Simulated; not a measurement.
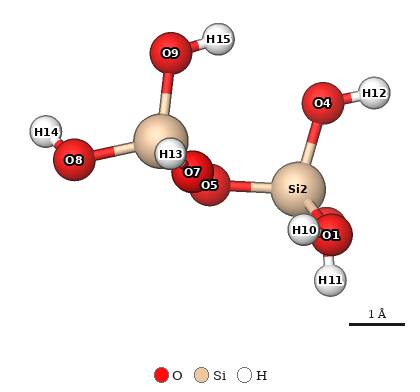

*The starting structure (ball-and-stick view, seen at a tilt; atoms are numbered from 1 in the order of the input).*

Run report: Si$_{2}$H$_{6}$O$_{7}$ (charge +1), geometry relaxation

The run: geometry relaxation of Si$_{2}$H$_{6}$O$_{7}$, charge +1, multiplicity 2. Method and program: r2SCAN/def2-SVP, UKS.

The geometry comes from this level: PBE0-D4/def2-TZVP. Figures and captions count atoms from 1; the log counts them from 0 in places.

The program's output:
```
The last accepted step is kept in runs//last_step.txt (removed where the run ends without a failure and the disk answers)
Functional definition: r2SCAN
  name "r2SCAN"
  parameter k0 = 0.174
  parameter k1 = 0.065
  parameter a1 = 4.9479
  exchange = r2scan_x(k0 = k0, k1 = k1, a1 = a1)
  correlation = r2scan_c
1741 factors; their error is unknown
mean field evaluation 1: about -30130.1851 eV, gradient 9.2e1 eV
mean field evaluation 2: about -30090.7469 eV, gradient 1.4e2 eV
mean field evaluation 4: about -30154.4498 eV, gradient 2.7e1 eV
mean field evaluation 8: about -30156.5988 eV, gradient 1.7e1 eV
mean field evaluation 16: about -30158.4574 eV, gradient 3.2e-1 eV
mean field evaluation 32: about -30157.7187 eV, gradient 1.1e1 eV
mean field evaluation 64: about -30158.2496 eV, gradient 2.6e-1 eV
mean field -30158.37066583 eV, -1108.2996798915 hartree, gradient 1.6e-5 eV, S^2 0.752937; 8 other end points of the search recorded, 0 dependent functions left out
the calculation of the forces begins
reference -30158.37067839 eV, -1108.2996803531 hartree; 45, 44 occupied and 119, 120 virtual orbitals, 1741 factors
relax step   1: F+E_penalty+E_count = -30158.37066583 eV  Δ(F+E_penalty+E_count) = +0.000e0 eV  max|allowed force component| = 1.291e0 eV/Å  Δτ_max = 0.0000 Å  (355 SCF iters, accepted)
these checks for a lower state are left out or cut short: starts, cluster_reference, orbital_swaps, neighbouring_geometries, increment
1741 factors; their error is unknown
mean field -30158.55591462 eV, -1108.3064876588 hartree, gradient 2.0e-5 eV, S^2 0.753122; 1 other end points of the search recorded, 0 dependent functions left out
[... from here on the field's lines of each further geometry are left out, up to the last ...]
relax step   2: F+E_penalty+E_count = -30158.55591462 eV  Δ(F+E_penalty+E_count) = -1.852e-1 eV  max|allowed force component| = 9.730e-1 eV/Å  Δτ_max = 0.0969 Å  (67 SCF iters, accepted)
relax step   3: F+E_penalty+E_count = -30158.67185981 eV  Δ(F+E_penalty+E_count) = -1.159e-1 eV  max|allowed force component| = 5.958e-1 eV/Å  Δτ_max = 0.1939 Å  (52 SCF iters, accepted)
relax step   4: F+E_penalty+E_count = -30158.71477801 eV  Δ(F+E_penalty+E_count) = -4.292e-2 eV  max|allowed force component| = 3.324e-1 eV/Å  Δτ_max = 0.0315 Å  (45 SCF iters, accepted)
relax step   5: F+E_penalty+E_count = -30158.72713199 eV  Δ(F+E_penalty+E_count) = -1.235e-2 eV  max|allowed force component| = 3.569e-1 eV/Å  Δτ_max = 0.2000 Å  (50 SCF iters, accepted)
relax step   6: F+E_penalty+E_count = -30158.75777698 eV  Δ(F+E_penalty+E_count) = -3.064e-2 eV  max|allowed force component| = 1.610e-1 eV/Å  Δτ_max = 0.1349 Å  (45 SCF iters, accepted)
relax step   7: F+E_penalty+E_count = -30158.77085006 eV  Δ(F+E_penalty+E_count) = -1.307e-2 eV  max|allowed force component| = 4.140e-1 eV/Å  Δτ_max = 0.1884 Å  (49 SCF iters, accepted)
relax step   8: F+E_penalty+E_count = -30158.76983585 eV  Δ(F+E_penalty+E_count) = +1.014e-3 eV  max|allowed force component| = 2.188e-1 eV/Å  Δτ_max = 0.0866 Å  (42 SCF iters, rejected (line search))
relax step   9: F+E_penalty+E_count = -30158.78219296 eV  Δ(F+E_penalty+E_count) = -1.134e-2 eV  max|allowed force component| = 1.346e-1 eV/Å  Δτ_max = 0.0415 Å  (42 SCF iters, accepted)
relax step  10: F+E_penalty+E_count = -30158.78665974 eV  Δ(F+E_penalty+E_count) = -4.467e-3 eV  max|allowed force component| = 8.034e-2 eV/Å  Δτ_max = 0.0793 Å  (41 SCF iters, accepted)
relax step  11: F+E_penalty+E_count = -30158.78880021 eV  Δ(F+E_penalty+E_count) = -2.140e-3 eV  max|allowed force component| = 4.261e-2 eV/Å  Δτ_max = 0.0333 Å  (41 SCF iters, accepted)
relax step  12: F+E_penalty+E_count = -30158.79020062 eV  Δ(F+E_penalty+E_count) = -1.400e-3 eV  max|allowed force component| = 3.166e-2 eV/Å  Δτ_max = 0.0418 Å  (42 SCF iters, accepted)
relax step  13: F+E_penalty+E_count = -30158.79050699 eV  Δ(F+E_penalty+E_count) = -3.064e-4 eV  max|allowed force component| = 1.832e-2 eV/Å  Δτ_max = 0.0227 Å  (38 SCF iters, accepted)
the calculation of the forces begins
reference -30158.79058916 eV, -1108.3151117891 hartree; 45, 44 occupied and 119, 120 virtual orbitals, 1741 factors
relax step  14: F+E_penalty+E_count = -30158.79057623 eV  Δ(F+E_penalty+E_count) = -6.924e-5 eV  max|allowed force component| = 8.387e-3 eV/Å  Δτ_max = 0.0027 Å  (35 SCF iters, accepted)
1741 factors; their error is unknown
mean field evaluation 192: about -30158.7906 eV, gradient 2.5e-2 eV
mean field evaluation 224: about -30158.2719 eV, gradient 2.8e0 eV
```

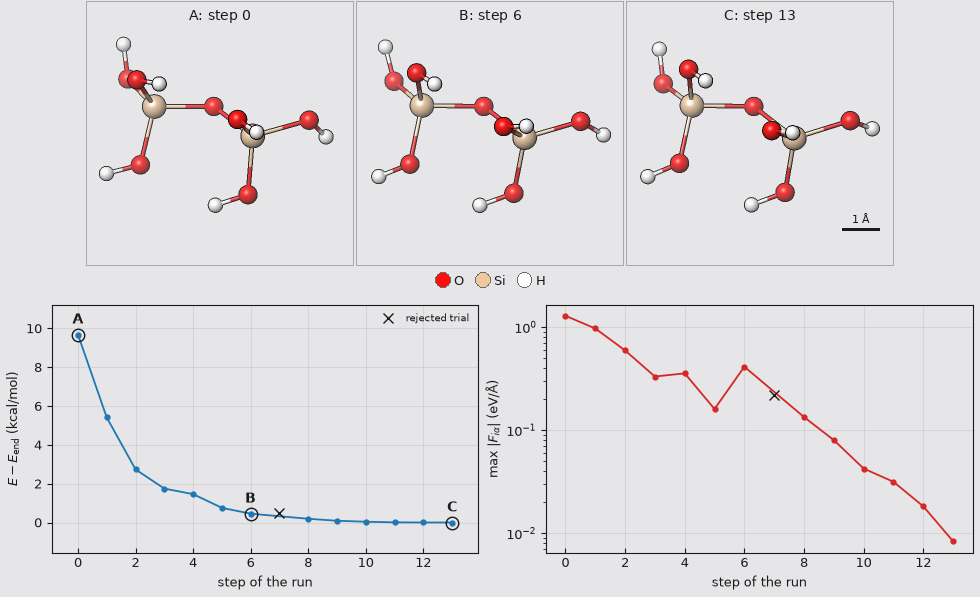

*Frames of the relaxation (ball-and-stick view, seen at a tilt) above the curves, on which the letters mark them (the first geometry is step 0 here and step 1 in the log).*

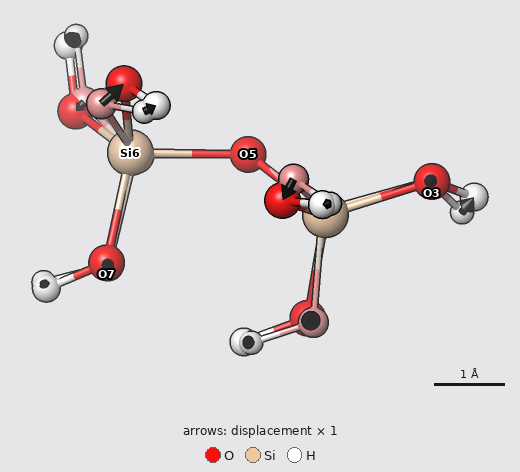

*Start (faint) and end (solid) with the displacements as black arrows, at true length (ball-and-stick view, seen at a tilt). The two geometries are laid on each other by the best rigid fit.*

The largest moves after the best rigid fit, 0.43 Å, are those of O1 and O9. Largest moves by element: O 0.43 Å, H 0.32 Å, Si 0.07 Å. Distances before and after: O5–Si6 1.628 → 1.693 Å, O1–Si2 1.630 → 1.660 Å, Si2–O3 1.622 → 1.603 Å, O1–H10 0.963 → 0.978 Å. Among the angles that change: O1–Si2–O5 110.0° → 96.9°, Si6–O8–H14 116.8° → 124.9°, O1–Si2–O3 108.1° → 112.7°. Over 13 geometry steps the energy falls by 9.68 kcal/mol. The largest force component goes from 1.3 to 0.0084 eV/Å. The line search rejected the trial step at point 7 (counted from 0) and went back. (Atoms are counted from 1 in the order of the input.)

```
mean field -30158.79057623 eV, -1108.3151113141 hartree, gradient 2.4e-5 eV, S^2 0.755310; 5 other end points of the search recorded, 0 dependent functions left out
the calculation of the forces begins
reference -30158.79058916 eV, -1108.3151117891 hartree; 45, 44 occupied and 119, 120 virtual orbitals, 1741 factors
Total energy: -30158.79058916 eV, -1108.3151117891 hartree
Atom 0 at    -0.716527     1.039045    -1.843466 Å, force     0.001003    -0.003231     0.002137 eV/Å
Atom 1 at    -0.903235    -0.459358    -1.153479 Å, force    -0.002248    -0.000265     0.006618 eV/Å
Atom 2 at    -1.216824    -1.602311    -2.232676 Å, force     0.003867     0.004243    -0.007537 eV/Å
Atom 3 at    -1.902744    -0.542675     0.138388 Å, force     0.001521     0.000349    -0.003846 eV/Å
Atom 4 at     0.618874    -0.534974    -0.415088 Å, force    -0.003630     0.003111     0.002406 eV/Å
Atom 5 at     1.146655     0.248913     0.990169 Å, force    -0.003564     0.005358    -0.002689 eV/Å
Atom 6 at     0.512846     1.743760     0.793611 Å, force     0.001924    -0.003317     0.001550 eV/Å
Atom 7 at     2.733073     0.291932     1.215535 Å, force     0.000874    -0.008387     0.004331 eV/Å
Atom 8 at     0.372439    -0.741485     2.074505 Å, force     0.001156     0.001338    -0.003544 eV/Å
Atom 9 at    -0.521224     1.775368    -1.230320 Å, force     0.000466     0.001384    -0.001250 eV/Å
Atom 10 at    -0.895484    -1.606258    -3.144294 Å, force    -0.004038    -0.004303     0.002489 eV/Å
Atom 11 at    -2.807713    -0.876452     0.043116 Å, force     0.000679    -0.000562     0.000388 eV/Å
Atom 12 at     0.914620     2.512372     1.226352 Å, force     0.000151    -0.000141    -0.000938 eV/Å
Atom 13 at     3.264088    -0.440678     1.555578 Å, force     0.002226     0.005873    -0.001275 eV/Å
Atom 14 at    -0.598835    -0.807229     1.982068 Å, force    -0.000388    -0.001449     0.001160 eV/Å
Dipole moment:    -0.158990     0.137333     0.106660 e Å
```

Trajectory as extended XYZ (Å, eV, eV/Å), 7 of the 14 frames kept, from step=1 to step=14:
```
15
Properties=species:S:1:pos:R:3:forces:R:3 step=1 energy=-30158.37067
O    -1.1281    0.9988   -1.7242   -0.1060   0.4001  -0.3740
Si   -0.8541   -0.4839   -1.1060   -0.4894  -1.0962  -0.6310
O    -1.0468   -1.5699   -2.2947    0.0577  -0.1870   0.3381
O    -1.8614   -0.8811    0.1257    0.3280   0.4072   0.5314
O     0.6188   -0.5350   -0.4149    0.3522  -0.3046  -0.2365
Si    1.1326    0.2431    0.9192    1.2912   0.4032   0.0936
O     0.7830    1.8127    0.5973   -0.6742  -0.1085  -0.2996
O     2.7303    0.1151    1.1654   -0.0645   0.1930  -0.3337
O     0.3682   -0.3418    2.2343   -0.0762  -0.2418   0.4965
H    -0.7056    1.7125   -1.2344    0.1390   0.7463   0.2431
H    -0.7633   -1.3052   -3.1709   -0.0226  -0.0430  -0.7308
H    -2.7986   -0.9305   -0.0668   -0.7353  -0.2461  -0.0114
H     1.0236    2.4645    1.2569    0.2665   0.6516   0.3261
H     3.0318   -0.6549    1.6494    0.4822  -0.3542   0.4227
H    -0.5303   -0.6443    2.0639   -0.7485  -0.2200   0.1656
15
Properties=species:S:1:pos:R:3:forces:R:3 step=3 energy=-30158.67186
O    -0.9664    1.0376   -1.9136    0.2846  -0.0839   0.3441
Si   -0.8483   -0.4561   -1.1800   -0.3786  -0.0880  -0.1080
O    -1.1122   -1.6481   -2.2580    0.2298   0.5236  -0.3081
O    -1.8909   -0.5920    0.1190   -0.2525   0.0125  -0.4805
O     0.6277   -0.5427   -0.4210   -0.0554   0.0479   0.0371
Si    1.1553    0.1906    0.9740    0.1688   0.2692   0.2487
O     0.5624    1.7400    0.7718    0.3060  -0.0592   0.4438
O     2.7752    0.2109    1.1424   -0.2442  -0.5108   0.3179
O     0.4388   -0.5815    2.2678   -0.1697  -0.0156  -0.4215
H    -0.6129    1.8070   -1.4148   -0.1813  -0.2760  -0.1532
H    -0.9395   -1.5057   -3.2135   -0.1633  -0.1478   0.5958
H    -2.8356   -0.7975   -0.0598    0.5328   0.0464   0.1429
H     0.9179    2.4547    1.3457   -0.1712  -0.3584  -0.3847
H     3.2312   -0.4747    1.6763   -0.2329   0.4900  -0.3300
H    -0.5028   -0.8426    2.1637    0.3271   0.1502   0.0556
15
Properties=species:S:1:pos:R:3:forces:R:3 step=5 energy=-30158.72713
O    -0.7842    1.0568   -1.9190    0.0713   0.0538  -0.0522
Si   -0.9065   -0.4023   -1.1687    0.2315  -0.2312  -0.1604
O    -1.1938   -1.5908   -2.2122   -0.0798  -0.0163   0.0589
O    -1.9147   -0.5173    0.1139   -0.2737  -0.0765   0.2234
O     0.5984   -0.5174   -0.4014   -0.1039   0.0896   0.0697
Si    1.1113    0.2253    1.0312    0.2600  -0.1937  -0.1689
O     0.5089    1.7322    0.8287   -0.0524   0.3569  -0.0053
O     2.7094    0.2808    1.1953   -0.0163   0.0995   0.0053
O     0.4108   -0.7339    2.1698   -0.0163  -0.1001   0.0155
H    -0.4165    1.8137   -1.4299   -0.1068   0.0305   0.0855
H    -1.0622   -1.5390   -3.1661    0.0582   0.0110  -0.0970
H    -2.7759   -0.9636    0.0237    0.1653   0.1399  -0.0152
H     0.9921    2.5049    1.1725   -0.1151  -0.1818  -0.0178
H     3.2393   -0.3424    1.7059    0.0454  -0.1007   0.0276
H    -0.5165   -1.0071    2.0563   -0.0673   0.1190   0.0309
15
Properties=species:S:1:pos:R:3:forces:R:3 step=7 energy=-30158.77085
O    -0.8138    1.0568   -1.7731    0.0755   0.2916   0.1446
Si   -0.9023   -0.4773   -1.1547    0.0286   0.0706   0.1591
O    -1.1726   -1.5864   -2.2782   -0.0452  -0.0061  -0.0550
O    -1.8881   -0.6670    0.1453   -0.0768  -0.0300  -0.1108
O     0.6191   -0.5352   -0.4152    0.0014  -0.0011  -0.0011
Si    1.1615    0.2532    0.9808   -0.1551   0.0385  -0.0738
O     0.6051    1.7757    0.7149    0.0979   0.0116   0.0964
O     2.7444    0.2279    1.2238    0.0423   0.0084   0.0570
O     0.3242   -0.6335    2.1017   -0.3241  -0.0764   0.0225
H    -0.5894    1.7941   -1.1575   -0.0726  -0.3587  -0.2057
H    -0.9821   -1.4854   -3.2208    0.0278  -0.0091   0.0345
H    -2.7597   -1.0787    0.0223    0.0693   0.0403   0.0472
H     1.0821    2.5283    1.1027   -0.0666  -0.0423  -0.0489
H     3.2235   -0.4515    1.7174   -0.0164  -0.0005  -0.0423
H    -0.6519   -0.7211    1.9907    0.4140   0.0634  -0.0237
15
Properties=species:S:1:pos:R:3:forces:R:3 step=10 energy=-30158.78666
O    -0.7505    1.0431   -1.8349    0.0126  -0.0027   0.0183
Si   -0.9093   -0.4623   -1.1556   -0.0592   0.0133   0.0592
O    -1.2023   -1.6003   -2.2455    0.0073  -0.0044  -0.0749
O    -1.9209   -0.5710    0.1294    0.0803  -0.0139  -0.0387
O     0.6072   -0.5249   -0.4072   -0.0046   0.0039   0.0031
Si    1.1508    0.2535    0.9936   -0.0410   0.0733   0.0083
O     0.5423    1.7623    0.7950    0.0274  -0.0790  -0.0335
O     2.7380    0.2731    1.2153    0.0483  -0.0439   0.0375
O     0.3671   -0.7115    2.0924   -0.0102   0.0007  -0.0199
H    -0.5352    1.7734   -1.2217   -0.0113   0.0174  -0.0004
H    -0.9333   -1.5579   -3.1741   -0.0031  -0.0171   0.0630
H    -2.7977   -0.9735    0.0310    0.0045   0.0218  -0.0062
H     0.9974    2.5291    1.1762   -0.0138  -0.0137   0.0124
H     3.2477   -0.4421    1.6218   -0.0248   0.0412  -0.0444
H    -0.6012   -0.7910    1.9846   -0.0125   0.0031   0.0163
15
Properties=species:S:1:pos:R:3:forces:R:3 step=12 energy=-30158.79020
O    -0.7213    1.0407   -1.8399   -0.0029  -0.0102   0.0158
Si   -0.9041   -0.4607   -1.1542   -0.0057   0.0133   0.0024
O    -1.2123   -1.6034   -2.2354    0.0102   0.0157  -0.0280
O    -1.9055   -0.5463    0.1360   -0.0316  -0.0240  -0.0015
O     0.6164   -0.5328   -0.4134    0.0082  -0.0071  -0.0055
Si    1.1482    0.2496    0.9904   -0.0114   0.0016   0.0090
O     0.5174    1.7459    0.7947    0.0226   0.0317   0.0075
O     2.7352    0.2873    1.2138    0.0038  -0.0279   0.0186
O     0.3694   -0.7364    2.0762   -0.0013   0.0138  -0.0128
H    -0.5300    1.7735   -1.2208    0.0025   0.0001  -0.0134
H    -0.8995   -1.5952   -3.1505   -0.0092  -0.0113   0.0222
H    -2.8040   -0.8996    0.0422    0.0289   0.0178   0.0021
H     0.9330    2.5163    1.2124   -0.0178  -0.0273  -0.0095
H     3.2595   -0.4443    1.5675   -0.0038   0.0226  -0.0134
H    -0.6024   -0.7947    1.9809    0.0078  -0.0090   0.0064
15
Properties=species:S:1:pos:R:3:forces:R:3 step=14 energy=-30158.79058
O    -0.7165    1.0390   -1.8435    0.0010  -0.0032   0.0021
Si   -0.9032   -0.4594   -1.1535   -0.0022  -0.0003   0.0066
O    -1.2168   -1.6023   -2.2327    0.0039   0.0042  -0.0075
O    -1.9027   -0.5427    0.1384    0.0015   0.0003  -0.0038
O     0.6189   -0.5350   -0.4151   -0.0036   0.0031   0.0024
Si    1.1467    0.2489    0.9902   -0.0036   0.0054  -0.0027
O     0.5128    1.7438    0.7936    0.0019  -0.0033   0.0015
O     2.7331    0.2919    1.2155    0.0009  -0.0084   0.0043
O     0.3724   -0.7415    2.0745    0.0012   0.0013  -0.0035
H    -0.5212    1.7754   -1.2303    0.0005   0.0014  -0.0013
H    -0.8955   -1.6063   -3.1443   -0.0040  -0.0043   0.0025
H    -2.8077   -0.8765    0.0431    0.0007  -0.0006   0.0004
H     0.9146    2.5124    1.2264    0.0002  -0.0001  -0.0009
H     3.2641   -0.4407    1.5556    0.0022   0.0059  -0.0013
H    -0.5988   -0.8072    1.9821   -0.0004  -0.0014   0.0012
```

The run was set up as follows.

The input:
```yaml
crystal:
  periodic: [false, false, false]
  atoms:
    - {symbol: O, position_ang: [-1.128140, 0.998840, -1.724240]}
    - {symbol: Si, position_ang: [-0.854130, -0.483910, -1.106030]}
    - {symbol: O, position_ang: [-1.046820, -1.569940, -2.294730]}
    - {symbol: O, position_ang: [-1.861390, -0.881060, 0.125650]}
    - {symbol: O, position_ang: [0.618750, -0.535010, -0.414950]}
    - {symbol: Si, position_ang: [1.132590, 0.243100, 0.919230]}
    - {symbol: O, position_ang: [0.783030, 1.812660, 0.597270]}
    - {symbol: O, position_ang: [2.730280, 0.115100, 1.165410]}
    - {symbol: O, position_ang: [0.368200, -0.341800, 2.234310]}
    - {symbol: H, position_ang: [-0.705570, 1.712520, -1.234420]}
    - {symbol: H, position_ang: [-0.763300, -1.305240, -3.170900]}
    - {symbol: H, position_ang: [-2.798580, -0.930510, -0.066820]}
    - {symbol: H, position_ang: [1.023560, 2.464470, 1.256880]}
    - {symbol: H, position_ang: [3.031800, -0.654930, 1.649410]}
    - {symbol: H, position_ang: [-0.530270, -0.644320, 2.063930]}
basis:
  gaussian:
    orbitals: def2-SVP
total_charge: 1
magnetization:
  spin_polarized: true
  initial_magnetization: 1
hamiltonian:
  xc: {name: r2SCAN}
relax: {}
```

Launch command:
```bash
dft run run.yaml --threads 8 --pin off --max-ram 17400MiB --events-out events.jsonl --progress --plain --runs-dir runs
```

Summary:

| quantity | value |
| --- | --- |
| outcome | converged |
| total energy | −1108.315112 hartree |
| basis functions | 164 |
| largest force | 0.009 eV/Å |
| ⟨S²⟩ | 0.755 |
| SCF solution under orbital rotations | stable |
| hardware | 8 threads of AMD EPYC (Zen 5), 32 GiB of memory available, shared host |
| wall time | 35 s (CPU time 4.2 min) |
| peak memory | 0.7 GiB |
